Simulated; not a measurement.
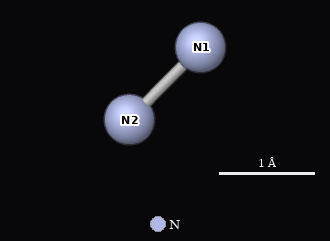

**Figure 1.** The structure (ball-and-stick view of the molecule without its box, seen at an oblique angle; atoms are numbered from 1 in the order of the input).

**N: single-point calculation**

- system: N (Pmmm, 2 atoms in the cell)
- method: DFT, PBE, all-electron LAPW, non-relativistic, no spin polarisation

It belongs to a series of runs on one base structure; here: no relativity. Figures and captions count atoms from 1; the log counts them from 0 in places.

Input:
```yaml
crystal:
  lattice:
    - [9.0, 0.0, 0.0]
    - [0.0, 9.2, 0.0]
    - [0.0, 0.0, 10.1]
  atoms:
    - { symbol: "N", position: [0.5, 0.5, 0.4454382472] }
    - { symbol: "N", position: [0.5, 0.5, 0.5545617528] }
kpoints:
  mp_grid: { grid: [1, 1, 1] }
scf:
  occupations: { method: fermi_dirac, width: 0.01 }
hamiltonian:
  xc: pbe
  pseudopotentials:
    kind: all_electron
    lapw: { basis_error: 0.0005 }
    relativity: none
output:
  forces: true
  stress: true
  eigenvalues: true
```

Run on 4 threads of Arm Neoverse V2, 24 GiB of memory available, shared host.

Command:
```bash
dft run input.yaml --threads 4 --pin off --max-ram 10240MiB --backend cpu --events-out ev --progress --plain --runs-dir out
```

Log:
```
LAPW: plane waves up to 16.539 Å⁻¹, error target 5.0e-4 eV per atom; N in spheres of 0.551 Å, 7 of its electrons in bands, Dirac shells [] (how accurate: hamiltonian.pseudopotentials.lapw.basis_error, Limitations)
Engine: dft, aarch64-unknown-linux-gnu
Pseudopotentials: kind: all_electron
Pseudopotential: N, LAPW, valence charge 7, lapw/all_electron/none/N, Schrödinger's equation, point nucleus
Functional definition: PBE
  parameter kappa = 0.804
  parameter beta = 0.06672455060314922
  exchange = pbe_x(kappa = kappa, mu = beta*pi^2/3)
  correlation = pbe_c(beta = beta)
Crystal: 2 atoms, lattice volume = 836.280 Å³
Basis set: ecut = 1042.1141384506564 eV, 63835 PW (Γ), exchange–correlation at level 2
Bands: 11, of which v1, the nominal top of the filled ones, is band 7 counted from 1 (6 counted from 0)
Symmetry: 8 space group operations
Space group: Pmmm (ITA 47), of the structure as read, at distance tolerance 9.4e-5 Å
k-points: 1
Non-local potential: N, projectors of the file, none
Initial density: superposition of atomic densities (neutral atoms: chi_scale 0, normalization atom)
Initial wavefunctions: plane waves of lowest kinetic energy (no species holds an atomic orbital)
Functional: x = pbe(κ = 0.804, μ = 0.2195149727645171), c = pbe(β = 0.06672455060314922)
iter 1 solved again at ethr=1.39e-2 eV; its pass at ethr=1.00e-1 eV (dr2=1.95e0 eV) is discarded
SCF iter   1: F=—  HF=-2979.491962 eV  |F-HF|=—  |Δ(HF+E_count)|=         —  Δρ=2.07e-2  dr2=2.04e0  ethr=1.39e-2  ⟨swp⟩=2.0  Hψ=79  notcnv=0
preconditioner: auto → Resta (q_TF=auto, 1.380 Å⁻¹)  ε∞=1.1  [insulator: Δε(μ)=8.829 eV  Ē_g=11.924 eV  σ=0.010 eV  W_gap=1.00  n_scr=30 (ndim 8)  ℏωp=3.6 eV  f_vac=0.901  D(μ)=0.00/eV (n_scr^D=0)  ε∞_Penn≈1.1  vacuum switching on, ρ_ref=1.0e-2 e/Å³]
iter 2 solved again at ethr=1.05e-3 eV; its pass at ethr=1.39e-2 eV (dr2=1.47e-1 eV) is discarded
SCF iter   2: F=—  HF=-2978.629315 eV  |F-HF|=—  |Δ(HF+E_count)|=   8.63e-1  Δρ=7.43e-3  dr2=1.45e-1  ethr=1.05e-3  ⟨swp⟩=4.0  Hψ=66  notcnv=0
SCF iter   3: F=—  HF=-2978.569564 eV  |F-HF|=—  |Δ(HF+E_count)|=         —  Δρ=2.06e-3  dr2=9.72e-3  ethr=1.03e-3  ⟨swp⟩=3.0  Hψ=29  notcnv=0
the basis was enlarged: its passes take 78.8 KiB over the memory plan, 1 of 1 planned eigensolver slots
SCF iter   4: F=—  HF=-2978.565714 eV  |F-HF|=—  |Δ(HF+E_count)|=   3.85e-3  Δρ=1.32e-4  dr2=8.02e-5  ethr=6.94e-5  ⟨swp⟩=3.0  Hψ=31  notcnv=0
SCF iter   5: F=—  HF=-2978.565682 eV  |F-HF|=—  |Δ(HF+E_count)|=   3.19e-5  Δρ=1.96e-5  dr2=1.37e-6  ethr=5.73e-7  ⟨swp⟩=4.0  Hψ=37  notcnv=0
SCF iter   6: F=—  HF=-2978.565682 eV  |F-HF|=—  |Δ(HF+E_count)|=   3.96e-8  Δρ=6.33e-6  dr2=2.16e-7  ethr=9.80e-9  ⟨swp⟩=3.0  Hψ=27  notcnv=0
SCF iter   7: F=-2978.565682 eV  HF=-2978.565682 eV  |F-HF|=4.35e-10  |Δ(HF+E_count)|=   8.10e-8  Δρ=3.00e-7  dr2=2.82e-10  ethr=1.54e-9  ⟨swp⟩=3.0  Hψ=31  notcnv=0
SCF 1 converged in 7 iterations: F = -2978.565682 eV  dr2 = 2.82e-10
```

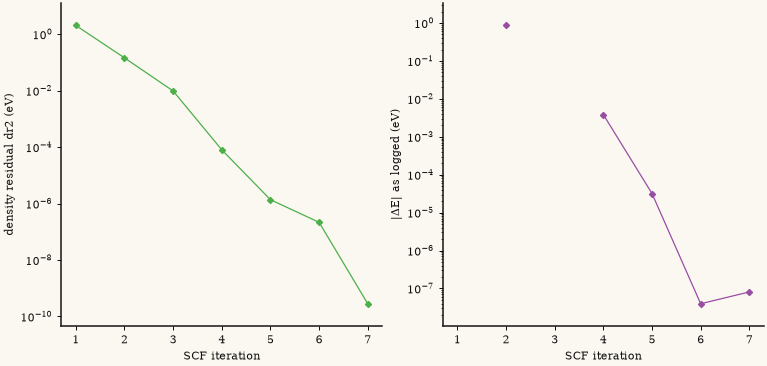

**Figure 2.** Convergence of the self-consistent field: density residual dr2 and size of the energy change against the SCF iteration. The residual falls at every step.

```
SCF converged after 7 iterations
Free energy (F): -2978.565682 eV
Harris-Foulkes:  -2978.565682 eV  (|F-HF|=4.35e-10)
Internal energy: -2978.565682 eV  (E = F + TS)
E sigma→0 (E₀):  -2978.565682 eV
Fermi energy:    -5.898099 eV
--- Per-component energies (eV) ---
  E_band       = -1679.906364
  E_kinetic    = 2968.341214
  E_xc         = -369.343561
  E_electrostatic = -5577.563335  (all electrons and nuclei)
  E_smearing   = -0.000000  (= −TS)
  E_closure    = 0.000000  (closes the sum)
  E_atoms      = -2961.741509  (free atoms, spherical and without spin; not in F)
  Σ components = -2978.565682   (vs F -2978.565682, Δ=0.00e0)
  Basis errors (estimates in eV, not in F): energy 3.0e-4 per atom: plane waves 2.8e-4 (1.8e-4 summed), levels above the bands 0.0e0, relativity 0.0e0, radial functions 2.1e-5, core shells 0.0e0; eigenvalues (radial functions only) 7.7e-7; not estimated: angular momenta, meshes, grids; target (lapw.basis_error) 5.0e-4; muffin-tin radii N 0.551 Å
--- Forces (eV/Å), atoms counted from 1 ---
  atom   1  N     -0.00000000     0.00000000     0.02311506
  atom   2  N      0.00000000     0.00000000    -0.02311506
  max |Σ_I F_I| component: 0.00e0 eV/Å
--- Stress (GPa, compression-positive) ---
        0.000033      -0.000000       0.000000
       -0.000000       0.000026      -0.000000
        0.000000      -0.000000      -0.004895
  P = ⅓ Tr σ = -0.0016 GPa (-0.016 kbar)
--- Band table (eV) ---
  k-point 0: bands = ["-383.0094", "-382.9749", "-27.9408", "-13.2827", "-11.3620", "-11.3620", "-10.0212", "-1.7681", "-1.7679", "-0.1594", "1.1982"]
```

Results in brief:

| quantity | value |
| --- | --- |
| outcome | converged |
| space group (tolerance 0.01 Å) | Pmmm (47) |
| electrons in bands (core shells apart) | 14 |
| free energy | −2978.5657 eV |
| Fermi energy | −5.898 eV |
| gap on the k-point mesh | 8.25 eV |
| pressure | 0.00 GPa |
| largest force (length of the vector) | 0.023 eV/Å |
| wall time | 13 s (CPU time 46 s) |
| peak memory | 1.9 GiB |
